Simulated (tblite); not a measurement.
**Run report: SiH$_{3}$F, frequency calculation**

System: SiH$_{3}$F, SMILES F[SiH3].
Method: GFN2-xTB harmonic vibrations, gas phase (tblite 0.8.0).

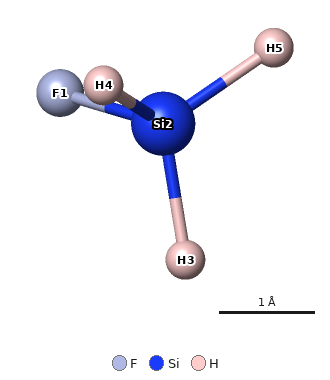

*The input geometry (ball-and-stick view, seen at a tilt; atoms are numbered from 1 in the order of the input).*

Bond lengths as drawn: F–Si 1.61 Å and H–Si 1.45 Å.

**Key numbers**

- outcome: converged
- total energy: −219.2799 eV
- zero-point energy: 16.2480 kcal/mol
- hardware: 1 CPU thread, shared host
- peak memory: 0.19 GiB

**The input**
```
{"job": {"kind": "ir", "xc": "GFN2-xTB", "basis": "xTB"}, "charge": 0, "multiplicity": 1}
F      1.501664    -0.054842    -0.205351
Si    -0.089404     0.004723     0.005459
H     -0.448776     1.397508    -0.207906
H     -0.307988    -0.447099     1.370044
H     -0.638253    -0.894585    -0.996617
```

The first line tells a small driver script what to run in tblite; the rest is the geometry in Å.

Launch command:
```bash
OMP_NUM_THREADS=1 python <driver script> task.json out
```

**Log**
```
mode    cm-1     km/mol
  1     569.8     80.48
  2     569.9     80.39
  3     777.8    228.27
  4     778.0    227.98
  5     788.0    163.75
  6     830.9    280.20
  7    2343.1    373.76
  8    2344.0    373.81
  9    2364.0     44.51
ZPE 67.980  H(298)-E 79.673  G(298)-E 7.564 kJ/mol  S 241.86 J/(mol K)
```

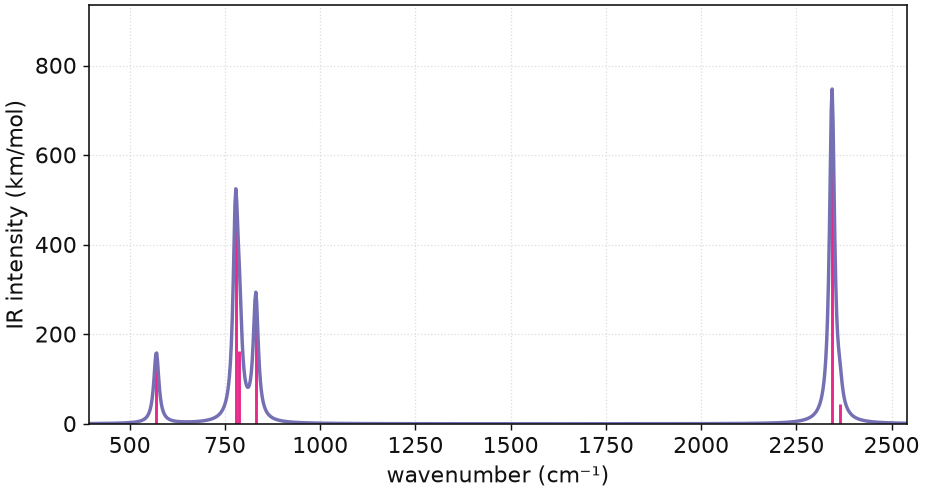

*Harmonic infrared spectrum, unscaled: sticks (degenerate modes added up, dark ones marked on the axis) with a Lorentzian envelope of 16 cm⁻¹ full width, scaled to the tallest stick.*

9 modes from 570 to 2364 cm⁻¹, none imaginary. The strongest line is at 2344 cm⁻¹ (748 km/mol). All modes, in cm⁻¹ (km/mol): 570 (80), 570 (80), 778 (228), 778 (228), 788 (164), 831 (280), 2343 (374), 2344 (374), 2364 (45).

Time and hardware: the GFN2-xTB harmonic vibrations run behind this (5 atoms in its input) took 0.08 s (wall time) on one thread of Intel Xeon at 2.8 GHz. The machine was shared with other jobs, which can slow a run.
